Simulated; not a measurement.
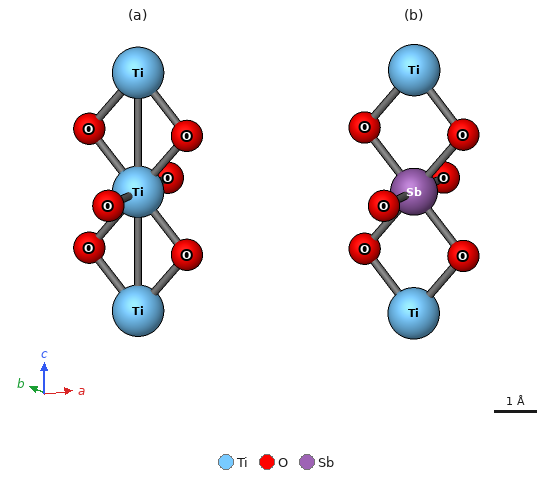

Left: perfect TiO2. Right: the same region with one point defect, after relaxing the atoms in a supercell of 72 sites. Style: ball-and-stick. Shown: the atoms within 3.3 Å of one point, slightly off an axis.

Level of theory: DFT, PBEsol, PAW, plane waves. Settings: plane-wave cutoff 420 eV; k-point mesh 1 × 1 × 1; mesh shifted by (0.25, 0.25, 0.25); no spin polarisation. Fermi-Dirac smearing of 0.01 eV. A uniform background neutralises the charged cell. The axes drawn are those of the host's conventional cell.

### Which defect is it?

A titanium atom is replaced by antimony.

The charge state of the cell is +1.

### How does the lattice respond?

In the host the Ti atom has 6 O at 1.94 to 1.97 Å; the Sb atom ends with 6 O at 1.97 to 1.99 Å. Of the host's atoms, a titanium atom moves furthest from its site, by 0.06 Å.

Limits of the set-up: the cell is charged, on a uniform background, and energies carry no finite-size correction.

The PBEsol relaxation behind this (72 atoms in its input) took 5.1 s on one NVIDIA GB200 GPU, with 8 threads of Arm Neoverse V2. The machine was shared, and the program was a development build.
